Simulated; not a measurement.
# Calculations on WH₃Cl₂F

**1. Relaxation**

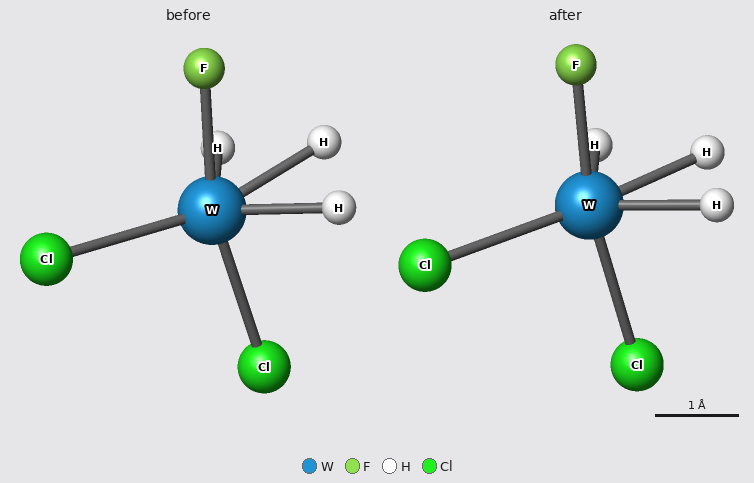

The structure of WH3Cl2F before (left) and after (right) a relaxation, at one scale.

A ball-and-stick model, seen at a tilt.

The run was meant to prepare an end point of a later path (reaction) calculation, from a guessed geometry; whether the relaxed structure still is that end point isn't judged here.

The calculation used RKS PBE/def2-SVP. Set-up: no spin polarisation; force threshold 0.03 eV/Å; at most 50 steps.

Q: What changed between the two?

A: The atom that moves furthest after the best rigid fit is an H atom (0.17 Å). Largest moves by element: H 0.17 Å, F 0.10 Å, Cl 0.08 Å, W 0.07 Å. Among the contacts that change: H–W 1.713 → 1.733 Å, Cl–W 2.252 → 2.259 Å. Bond angles that change, for instance: H–W–Cl 165.4° → 176.3°, F–W–H 73.8° → 83.8°, H–W–Cl 91.0° → 85.3°. Over 5 geometry steps the energy falls by 0.080 eV. Largest force component: 0.58 eV/Å at the start, 0.021 eV/Å at the end.

**2. Relaxation**

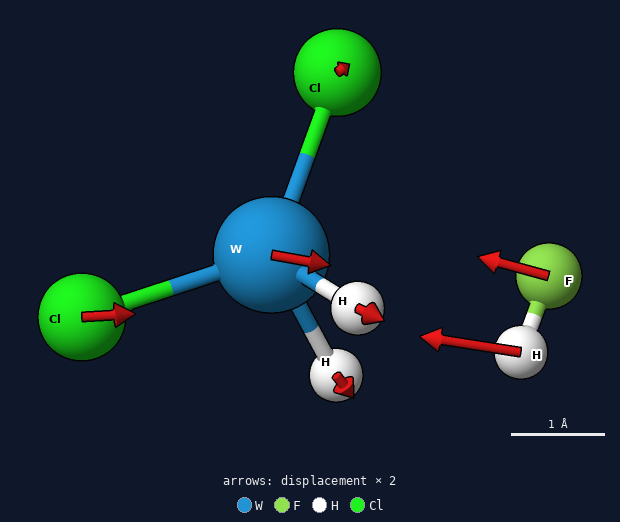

This is a relaxation of WH₃Cl₂F. The starting structure is drawn; red arrows show the displacements, 2 times their true length. The two geometries are superimposed by the best rigid fit.

Style: ball-and-stick. Shown at a tilt.

The run was meant to prepare an end point of a later path (reaction) calculation, from a guessed geometry; whether the relaxed structure still is that end point isn't judged here.

All numbers below come from RKS PBE/def2-SVP. (no spin polarisation; force threshold 0.03 eV/Å; at most 50 steps)

What happened in the run?

The energy falls by 18.1 kJ/mol in 7 accepted moves (8 points after the start). Largest force component: 0.38 eV/Å at the start, 0.028 eV/Å at the end. The line search rejected the trial step at point 4 of the run, counted from 0. The atom that moves furthest after the best rigid fit is an H atom (0.57 Å). Largest moves by element: H 0.57 Å, F 0.41 Å, W 0.34 Å, Cl 0.30 Å. Near-neighbour distances that change, for instance: H–W 2.913 → 2.041 Å, F–W 3.046 → 2.312 Å, F–H 0.934 → 1.029 Å, Cl–W 2.238 → 2.271 Å. New bonds form, among them: F–W (3.05 → 2.31 Å). Among the angles between lasting bonds that change: Cl–W–Cl 129.7° → 120.4°, H–W–H 82.2° → 90.6°, H–W–Cl 113.0° → 121.3°. Cost: 9.7 s on 2 threads of AMD EPYC 9R45 96-Core Processor (Zen 5) (shared host), peak memory 0.16 GiB.

**3. Path**

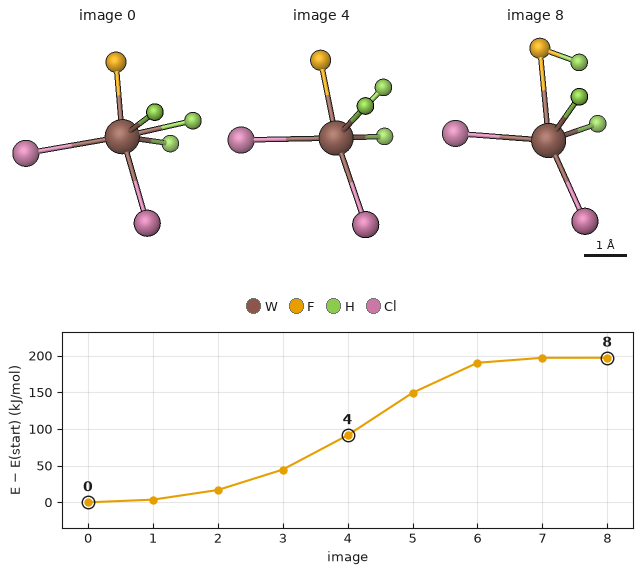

A search for the minimum-energy path of WH$_{3}$Cl$_{2}$F by the nudged elastic band. Images are numbered from 0 (start) to 8 (end). A ball-and-stick model, seen at a tilt.

Computed with RKS PBE/def2-SVP. Settings: 7 movable images; climbing image; force threshold 0.05 eV/Å; iteration limit 60; starting path through a guess of the saddle point.

### Describe the mechanism and the energy profile.

No barrier shows: the energy is highest at the end, and the end lies 197.1 kJ/mol above the start. Forming: F–H (2.40 → 1.03 Å). The band converged in 20 iterations. The largest component of the band force went from 4.5 to 0.038 eV/Å.

Cost: 2.5 min on 2 threads of AMD EPYC 9R45 96-Core Processor (Zen 5), with other jobs on the host, peak memory 0.21 GiB.
